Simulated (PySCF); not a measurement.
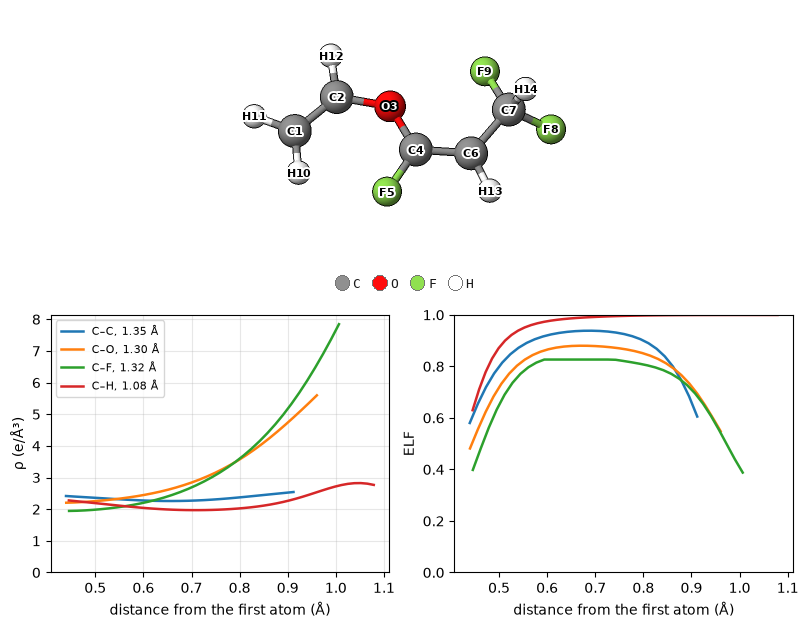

Figure. C5H5F3O (charge +1, doublet). Electron density and electron localisation function along straight lines between neighbouring atoms. The curves leave out the atomic cores. The structure is drawn too.

Geometry: GFN2-xTB.

Computed with UKS B3LYP, pcH-1 on C F H O, non-relativistic, mean-field spin-orbit, GIAO (PySCF).

Input

```
{"job": {"kind": "epr", "basis": "pcH-1"}, "charge": 1, "multiplicity": 2}
C      2.834070     0.072752    -0.238903
C      1.813164    -0.714615     0.165094
O      0.498871    -0.446837     0.191119
C     -0.151236     0.634271    -0.132753
F      0.546864     1.692736    -0.499670
C     -1.513793     0.720834    -0.112955
C     -2.430991    -0.393481     0.262301
F     -3.512610    -0.428809    -0.521324
F     -1.846511    -1.600651     0.232110
H      2.727143     1.077729    -0.618511
H      3.838330    -0.318564    -0.191361
H      1.974561    -1.725423     0.527591
H     -1.986386     1.654795    -0.394034
H     -2.792154    -0.225210     1.309129
```

Run with:

```sh
OMP_NUM_THREADS=1 python probes_run.py task.json out
```

Q: What kind of bonding do the profiles show?

A: C–C (1.35 Å): ρ is about 2.3 e/Å³ halfway; the ELF peaks at about 0.95 between the atoms, as expected for localised, covalent bonding.
C–O (1.30 Å): ρ is about 2.6 e/Å³ halfway; the ELF peaks at about 0.90 between the atoms: a short, strongly polar bond.
C–F (1.32 Å): ρ is about 2.5 e/Å³ halfway; the ELF peaks at about 0.85 between the atoms (a polar covalent bond).
C–H (1.08 Å): ρ at the midpoint is about 2.1 e/Å³; the ELF climbs to about 1 towards the hydrogen, as it does in any bond to H; a covalent bond by its length.

Timing: the PySCF run behind this (14 atoms in its input) took 62 s (wall time) on one thread of Arm Neoverse V2, with a peak memory of 1 GiB. The host was shared with other jobs.
